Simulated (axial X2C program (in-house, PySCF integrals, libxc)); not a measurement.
Relativistic diatomic calculation for WN⁺

WN⁺, single determinant with M_S = 1 and |Λ| = 2 (not the lowest found). Computed at this level: PBE0, spin-free X2C-1e, W dyall-cv3z, N dyall-av3z (cores contracted) (axial X2C program (in-house, PySCF integrals, libxc)).

**The input**
```
{"zs": [74, 7], "q": 1, "bas": ["dyall-cv3z", "dyall-av3z"], "levels": ["PBE0", "HF", "B3LYP"], "cc": true, "r0": 1.8, "thr": -1.0, "nmax": 90, "npts": 10, "nst": 2, "ntry": 6}
```

The line is the task of a batch: nuclear charges, charge, bases, the levels to run, a first guess of the distance and further settings. This report covers PBE0 without spin-orbit coupling. The log is that of the reference distance 1.629 Å, started from orbitals converged before.

Hardware: 1 thread of Intel Xeon @ 2.50GHz (Skylake/Cascade Lake), 96 GiB of memory available, shared host.

The run was one of a batch that the task file lists, launched with:
```bash
python <driver script> task.json out
```

**Output**
```
spin-free X2C-1e  PBE0
basis functions 242  fitting functions 1182  grid points 5072
iter        total energy     max residual
   1     -16197.950967217     9.80e-06
   2     -16197.950967218     1.84e-05
converged
one-electron -22535.85885728  Coulomb 6504.71305950  exact exchange -82.42252380  xc functional -252.65385206  nuclear repulsion 168.27120642
```

**The points of the curve**

| R (Å) | E (hartree) | dipole (D; origin at the first atom, positive when the second is positive) | highest filled (eV) | lowest empty (eV) |
| --- | --- | --- | --- | --- |
| 1.417 | −16197.873685 | −1.91 | −13.21 | −11.43 |
| 1.482 | −16197.918812 | −2.21 | −13.39 | −11.50 |
| 1.531 | −16197.938341 | −2.40 | −13.50 | −11.55 |
| 1.580 | −16197.948367 | −2.55 | −13.61 | −11.60 |
| 1.629 | −16197.950967 | −2.66 | −13.70 | −11.64 |
| 1.686 | −16197.946861 | −2.74 | −13.80 | −11.69 |
| 1.743 | −16197.937312 | −2.77 | −13.87 | −11.74 |
| 1.816 | −16197.920546 | −2.70 | −13.94 | −11.78 |
| 1.906 | −16197.898448 | −2.49 | −13.98 | −11.79 |

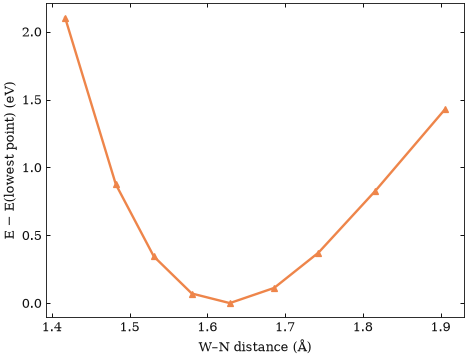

Fig. 1: Energy at 9 bond lengths, for one set of occupations held fixed; the line joins the points. A polynomial of degree 6 through 9 points gives rₑ = 1.624 Å, ωₑ = 1183 cm⁻¹, ωₑxₑ = 6.5 cm⁻¹ and Bₑ = 0.4910 cm⁻¹. The minimum lies 5.11 eV below W⁺ + N, each computed as one determinant at the same level.

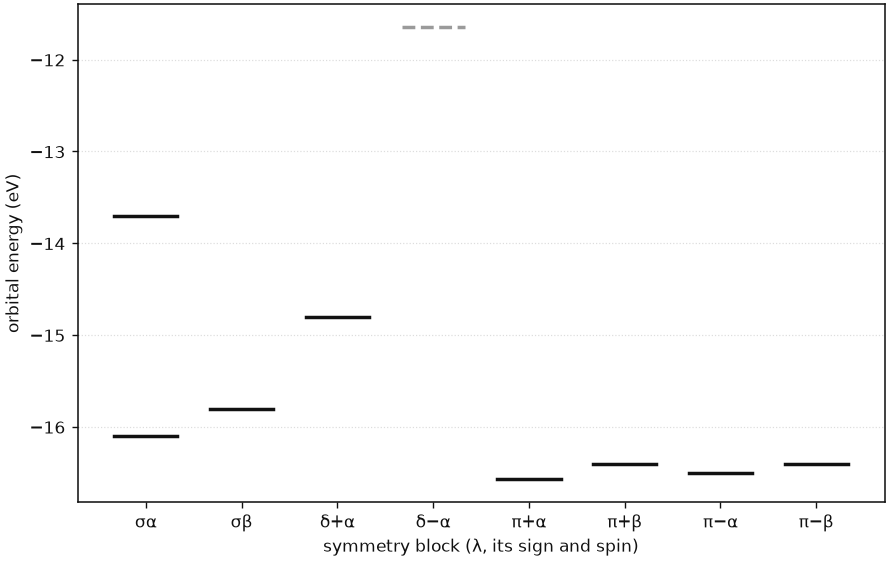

Fig. 2: Orbital energies near the frontier at 1.63 Å, filled (solid) and empty (dashed); a label such as π−α means λ = −1 and α spin. The highest filled orbital (σα; 51 % W s, 25 % N p) lies at −13.70 eV, the lowest empty one (δ−α; 95 % W d, 2 % N d) at −11.64 eV.

**Summary**

- outcome: converged
- bond length rₑ: 1.624 Å
- ωₑ: 1183 cm⁻¹
- energy at the minimum: −16197.95100 hartree
- depth below the fragments: 5.11 eV
- largest ⟨S²⟩ along the curve: 2.73
- wall time: 17 s
- peak memory: 0.72 GiB

**Remarks**

⟨S²⟩ reaches 2.73 where a pure state of this multiplicity has 2.00, so the determinant is spin-contaminated. Caveats: 9 of the 10 points asked for were kept.
